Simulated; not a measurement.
# Nudged elastic band, with input and output: In32AlAs32 (part 1 of 4)

- system: In32AlAs32 (defect cell, 65 atoms in the cell)
- method: DFT, PBEsol, PAW, plane waves

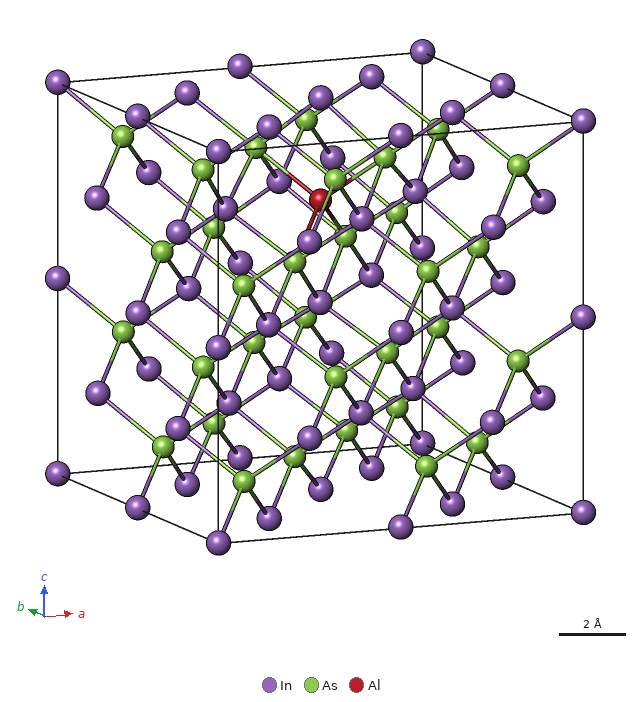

Fig. 1: The input geometry (ball-and-stick view of the cell of the calculation, seen slightly off an axis). An atom can appear more than once, as a periodic image. Near neighbours in the periodic cell (some may lie outside the picture): In has 4 As at 2.60 to 2.71 Å; As has 4 In at 2.60 to 2.65 Å; As has 1 Al at 2.59 to 2.65 Å and 4 In at 2.70 to 2.71 Å; Al has 4 As at 2.59 to 2.65 Å.

**Input**
```yaml
crystal:
  lattice:
    - [12.174675, 0.000000, 0.000000]
    - [0.000000, 12.174675, 0.000000]
    - [0.000000, 0.000000, 12.174675]
  atoms:
    - { symbol: In, position: [0.000898, 0.000828, 0.001222] }
    - { symbol: In, position: [0.999685, 0.999638, 0.500249] }
    - { symbol: In, position: [0.999113, 0.499498, 0.003345] }
    - { symbol: In, position: [0.000839, 0.501225, 0.499939] }
    - { symbol: In, position: [0.499547, 0.999018, 0.003352] }
    - { symbol: In, position: [0.501313, 0.000723, 0.499947] }
    - { symbol: In, position: [0.501828, 0.501750, 0.010534], spin: 0.091 }
    - { symbol: In, position: [0.498473, 0.498394, 0.488746], spin: 0.091 }
    - { symbol: In, position: [0.249266, 0.249210, 0.000475] }
    - { symbol: In, position: [0.246208, 0.246087, 0.495941] }
    - { symbol: In, position: [0.244820, 0.749309, 0.999165] }
    - { symbol: In, position: [0.249245, 0.750603, 0.499046] }
    - { symbol: In, position: [0.749441, 0.244739, 0.999182] }
    - { symbol: In, position: [0.750691, 0.249198, 0.499040] }
    - { symbol: In, position: [0.751144, 0.751064, 0.000920] }
    - { symbol: In, position: [0.749436, 0.749301, 0.494554] }
    - { symbol: In, position: [0.250451, 0.999666, 0.249523] }
    - { symbol: In, position: [0.250150, 0.000762, 0.751112] }
    - { symbol: In, position: [0.250161, 0.501256, 0.250626] }
    - { symbol: In, position: [0.239021, 0.498457, 0.748319], spin: 0.091 }
    - { symbol: In, position: [0.751422, 0.000869, 0.250694] }
    - { symbol: In, position: [0.753526, 0.999054, 0.749386] }
    - { symbol: In, position: [0.753561, 0.499537, 0.248901] }
    - { symbol: In, position: [0.760785, 0.501769, 0.751619], spin: 0.091 }
    - { symbol: In, position: [0.999736, 0.250374, 0.249507] }
    - { symbol: In, position: [0.000854, 0.250070, 0.751080] }
    - { symbol: In, position: [0.000945, 0.751379, 0.250661] }
    - { symbol: In, position: [0.999132, 0.753522, 0.749371] }
    - { symbol: In, position: [0.501351, 0.250071, 0.250578] }
    - { symbol: In, position: [0.498521, 0.238873, 0.748296], spin: 0.091 }
    - { symbol: In, position: [0.499609, 0.753526, 0.248898] }
    - { symbol: In, position: [0.501862, 0.760676, 0.751575], spin: 0.091 }
    - { symbol: As, position: [0.125906, 0.125812, 0.126674] }
    - { symbol: As, position: [0.124563, 0.124463, 0.626747] }
    - { symbol: As, position: [0.124383, 0.625103, 0.126758] }
    - { symbol: As, position: [0.123189, 0.628944, 0.624452] }
    - { symbol: As, position: [0.625199, 0.124286, 0.126725] }
    - { symbol: As, position: [0.629044, 0.123119, 0.624403] }
    - { symbol: As, position: [0.628456, 0.628407, 0.128784] }
    - { symbol: As, position: [0.622454, 0.622328, 0.626402], spin: 0.091 }
    - { symbol: As, position: [0.373768, 0.373694, 0.126592] }
    - { symbol: As, position: [0.374441, 0.374326, 0.624256], spin: 0.091 }
    - { symbol: As, position: [0.372904, 0.873764, 0.123641] }
    - { symbol: As, position: [0.373740, 0.876727, 0.623546] }
    - { symbol: As, position: [0.873838, 0.372867, 0.123642] }
    - { symbol: As, position: [0.876798, 0.373680, 0.623551] }
    - { symbol: As, position: [0.875919, 0.875866, 0.125722] }
    - { symbol: As, position: [0.873813, 0.873767, 0.622728] }
    - { symbol: As, position: [0.377028, 0.124464, 0.374316] }
    - { symbol: As, position: [0.374632, 0.123126, 0.878833] }
    - { symbol: As, position: [0.374667, 0.628984, 0.372971] }
    - { symbol: As, position: [0.376697, 0.622362, 0.872206], spin: 0.091 }
    - { symbol: As, position: [0.876911, 0.125829, 0.375676] }
    - { symbol: As, position: [0.876993, 0.124288, 0.874961] }
    - { symbol: As, position: [0.877031, 0.625115, 0.374130] }
    - { symbol: As, position: [0.879027, 0.628405, 0.878251] }
    - { symbol: As, position: [0.124561, 0.376910, 0.374335] }
    - { symbol: As, position: [0.123204, 0.374586, 0.878798] }
    - { symbol: As, position: [0.125892, 0.876834, 0.375693] }
    - { symbol: As, position: [0.124366, 0.876933, 0.874996] }
    - { symbol: As, position: [0.629047, 0.374582, 0.372968] }
    - { symbol: As, position: [0.622447, 0.376551, 0.872208], spin: 0.091 }
    - { symbol: As, position: [0.625224, 0.876923, 0.374149] }
    - { symbol: As, position: [0.628444, 0.878921, 0.878270] }
    - { symbol: Al, position: [0.500300, 0.500099, 0.750029], spin: 0.091 }
  symmetry: { detect: false }
kpoints:
  mp_grid: { grid: [1, 1, 1], shift: [0.25, 0.25, 0.25] }
hamiltonian:
  xc: pbesol
magnetization:
  spin_polarized: true
scf:
  occupations: { method: fermi_dirac, width: 0.01 }
neb:
  images: 5
  f_tol: 0.06
  max_iterations: 90
  relax_end_points: true
  final_atoms:
    - { symbol: In, position: [0.000898, 0.000828, 0.001222] }
    - { symbol: In, position: [0.999685, 0.999638, 0.500249] }
    - { symbol: In, position: [0.999113, 0.499498, 0.003345] }
    - { symbol: In, position: [0.000839, 0.501225, 0.499939] }
    - { symbol: In, position: [0.499547, 0.999018, 0.003352] }
    - { symbol: In, position: [0.501313, 0.000723, 0.499947] }
    - { symbol: In, position: [0.501828, 0.501750, 0.010534], spin: 0.091 }
    - { symbol: In, position: [0.498473, 0.498394, 0.488746], spin: 0.091 }
    - { symbol: In, position: [0.249266, 0.249210, 0.000475] }
    - { symbol: In, position: [0.246208, 0.246087, 0.495941] }
    - { symbol: In, position: [0.244820, 0.749309, 0.999165] }
    - { symbol: In, position: [0.249245, 0.750603, 0.499046] }
    - { symbol: In, position: [0.749441, 0.244739, 0.999182] }
    - { symbol: In, position: [0.750691, 0.249198, 0.499040] }
    - { symbol: In, position: [0.751144, 0.751064, 0.000920] }
    - { symbol: In, position: [0.749436, 0.749301, 0.494554] }
    - { symbol: In, position: [0.250451, 0.999666, 0.249523] }
    - { symbol: In, position: [0.250150, 0.000762, 0.751112] }
    - { symbol: In, position: [0.250161, 0.501256, 0.250626] }
    - { symbol: In, position: [0.239021, 0.498457, 0.748319], spin: 0.091 }
    - { symbol: In, position: [0.751422, 0.000869, 0.250694] }
    - { symbol: In, position: [0.753526, 0.999054, 0.749386] }
    - { symbol: In, position: [0.753561, 0.499537, 0.248901] }
    - { symbol: In, position: [0.760785, 0.501769, 0.751619], spin: 0.091 }
    - { symbol: In, position: [0.999736, 0.250374, 0.249507] }
    - { symbol: In, position: [0.000854, 0.250070, 0.751080] }
    - { symbol: In, position: [0.000945, 0.751379, 0.250661] }
    - { symbol: In, position: [0.999132, 0.753522, 0.749371] }
    - { symbol: In, position: [0.501351, 0.250071, 0.250578] }
    - { symbol: In, position: [0.498521, 0.238873, 0.748296], spin: 0.091 }
    - { symbol: In, position: [0.499609, 0.753526, 0.248898] }
    - { symbol: In, position: [0.501862, 0.760676, 0.751575], spin: 0.091 }
    - { symbol: As, position: [0.125906, 0.125812, 0.126674] }
    - { symbol: As, position: [0.124563, 0.124463, 0.626747] }
    - { symbol: As, position: [0.124383, 0.625103, 0.126758] }
    - { symbol: As, position: [0.123189, 0.628944, 0.624452] }
    - { symbol: As, position: [0.625199, 0.124286, 0.126725] }
    - { symbol: As, position: [0.629044, 0.123119, 0.624403] }
    - { symbol: As, position: [0.628456, 0.628407, 0.128784] }
    - { symbol: As, position: [0.622454, 0.622328, 0.626402], spin: 0.091 }
    - { symbol: As, position: [0.373768, 0.373694, 0.126592] }
    - { symbol: As, position: [0.374441, 0.374326, 0.624256], spin: 0.091 }
    - { symbol: As, position: [0.372904, 0.873764, 0.123641] }
    - { symbol: As, position: [0.373740, 0.876727, 0.623546] }
    - { symbol: As, position: [0.873838, 0.372867, 0.123642] }
    - { symbol: As, position: [0.876798, 0.373680, 0.623551] }
    - { symbol: As, position: [0.875919, 0.875866, 0.125722] }
    - { symbol: As, position: [0.873813, 0.873767, 0.622728] }
    - { symbol: As, position: [0.377028, 0.124464, 0.374316] }
    - { symbol: As, position: [0.374632, 0.123126, 0.878833] }
    - { symbol: As, position: [0.374667, 0.628984, 0.372971] }
    - { symbol: As, position: [0.376697, 0.622362, 0.872206], spin: 0.091 }
    - { symbol: As, position: [0.876911, 0.125829, 0.375676] }
    - { symbol: As, position: [0.876993, 0.124288, 0.874961] }
    - { symbol: As, position: [0.877031, 0.625115, 0.374130] }
    - { symbol: As, position: [0.879027, 0.628405, 0.878251] }
    - { symbol: As, position: [0.124561, 0.376910, 0.374335] }
    - { symbol: As, position: [0.123204, 0.374586, 0.878798] }
    - { symbol: As, position: [0.125892, 0.876834, 0.375693] }
    - { symbol: As, position: [0.124366, 0.876933, 0.874996] }
    - { symbol: As, position: [0.629047, 0.374582, 0.372968] }
    - { symbol: As, position: [0.622447, 0.376551, 0.872208], spin: 0.091 }
    - { symbol: As, position: [0.625224, 0.876923, 0.374149] }
    - { symbol: As, position: [0.628444, 0.878921, 0.878270] }
    - { symbol: Al, position: [0.625300, 0.625099, 0.875029], spin: 0.091 }
```

Hardware: 1 × NVIDIA H100 80GB HBM3, 4 threads of AMD EPYC, 65 GiB of memory available, shared host.

Run as:
```bash
dft run in.yaml --threads 4 --pin off --max-ram 61750MiB --runs-dir r --events-out ev --progress --plain --backend cuda --devices 0, --max-vram 37GiB
```

**Log**
```
Pseudopotentials: kind: paw
Functional definition: PBEsol
  exchange = pbesol_x
  correlation = pbesol_c
parallel-image band execution: 2 concurrent image workers
NEB image 0
Crystal: 65 atoms, lattice volume = 1804.563 Å³
Basis set: ecut = 420 eV, 35273 PW (Γ), exchange–correlation on 180×180×180 points (8 copies of the dense FFT grid, shifted against one another)
Bands: 541, of which v1, the nominal top of the filled ones, is band 450 counted from 1 (449 counted from 0)
Symmetry: 1 space group operations
k-points: 1
Non-local potential: In, projectors of the file, l = 0: 2, l = 1: 2, l = 2: 2, l = 3: 2
Non-local potential: As, projectors of the file, l = 0: 2, l = 1: 2, l = 2: 3, l = 3: 1
Non-local potential: Al, projectors of the file, l = 0: 2, l = 1: 2, l = 2: 1
PAW form: soft (Blöchl's): semilocal exchange-correlation on the pseudo side does not see the compensation charge
PAW frozen core: In, regenerated for the run's functional, and the local potential with it (the file was generated under x = pbe(κ = 0.804, μ = 0.2195149727645171), c = pbe(β = 0.06672455060314922))
PAW frozen core: As, regenerated for the run's functional, and the local potential with it (the file was generated under x = pbe(κ = 0.804, μ = 0.2195149727645171), c = pbe(β = 0.06672455060314922))
PAW frozen core: Al, regenerated for the run's functional, and the local potential with it (the file was generated under x = pbe(κ = 0.804, μ = 0.2195149727645171), c = pbe(β = 0.06672455060314922))
PAW one-centre angular grid: In, 590 points (default); XC on 64 Gauss nodes
PAW one-centre angular grid: As, 590 points (default); XC on 64 Gauss nodes
PAW one-centre angular grid: Al, 110 points (default); XC on 64 Gauss nodes
Initial density: superposition of atomic densities (chi_scale 0.1, normalization cell)
Starting moments: Σ|m| = 1.001 μB on 11 of 65 sites
Initial wavefunctions: pseudopotential atomic-orbital guess
Functional: x = pbesol(κ = 0.804, μ = 0.12345679012345678), c = pbesol(β = 0.046)
```

The PBEsol path search behind this (65 atoms in its input) needed 3 min on one NVIDIA H100 GPU, with 4 threads of AMD EPYC 7R13. The machine was shared, so the time is rough. The program was a development build.
